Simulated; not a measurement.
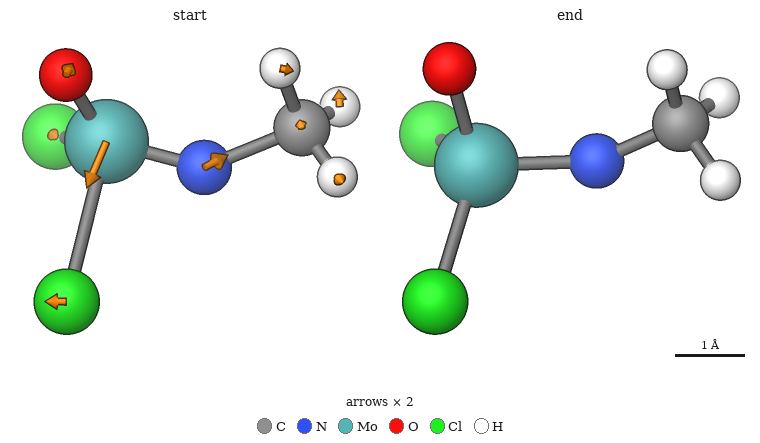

The structure of CH3Cl2MoNO before (left) and after (right) a relaxation, at one scale. The orange arrows give the displacements, magnified 2 times.

The picture is a ball-and-stick view, seen from a free direction.

Theory: RKS PBEsol-d4/def2-mTZVPP.

Input file:
```yaml
crystal:
  periodic: [false, false, false]
  atoms:
    - {symbol: C, position_ang: [1.035051, -1.232266, -0.159183]}
    - {symbol: N, position_ang: [0.388256, 0.196318, -0.063887]}
    - {symbol: Mo, position_ang: [-0.892831, 0.852059, 0.257982]}
    - {symbol: O, position_ang: [-2.272031, 0.200792, -0.027377]}
    - {symbol: Cl, position_ang: [-0.511073, 2.486134, -1.651774]}
    - {symbol: Cl, position_ang: [-0.566858, 2.092522, 2.188305]}
    - {symbol: H, position_ang: [0.031778, -1.889478, -0.293910]}
    - {symbol: H, position_ang: [1.616316, -1.233297, -0.933816]}
    - {symbol: H, position_ang: [1.641143, -1.498983, 0.622925]}
basis:
  gaussian: {orbitals: def2-mTZVPP, point_charges: [{charge: 0.50, position_ang: [5.348, 0.924, 0.827]}]}
hamiltonian: {xc: {name: PBEsol}, dispersion: d4}
accuracy: high
relax: {f_tol: 0.001, max_steps: 3}
output: {forces: true}
```

Launched with:
```bash
dft run in.yaml --threads 4 --pin off --events-out ev --progress --plain --max-ram 11315MiB
```

**What changed between the two?**

The relaxation stopped without meeting its thresholds, so the last structure isn't shown to be converged. The input was poor on purpose: steps. Mo3 moves most after the best rigid fit: 0.38 Å. Largest moves by element: Mo 0.38 Å, N 0.24 Å, Cl 0.17 Å, O 0.14 Å, H 0.13 Å, C 0.08 Å. Some distances before and after: Mo3–Cl5 2.542 → 2.225 Å, N2–Mo3 1.475 → 1.763 Å, Mo3–O4 1.552 → 1.735 Å, C1–N2 1.571 → 1.427 Å. Bond angles that change, for instance: N2–Mo3–Cl5 89.5° → 109.6°, N2–Mo3–O4 123.0° → 104.5°, O4–Mo3–Cl6 120.2° → 106.4°. Among other motions, groups turn about C1–N2 by about 30°. The energy falls by 548.3 kJ/mol in 2 geometry steps. The largest force component goes from 23 to 2.2 eV/Å. Cost: 29 s on 4 threads of Intel Xeon Platinum 8488C (shared host).
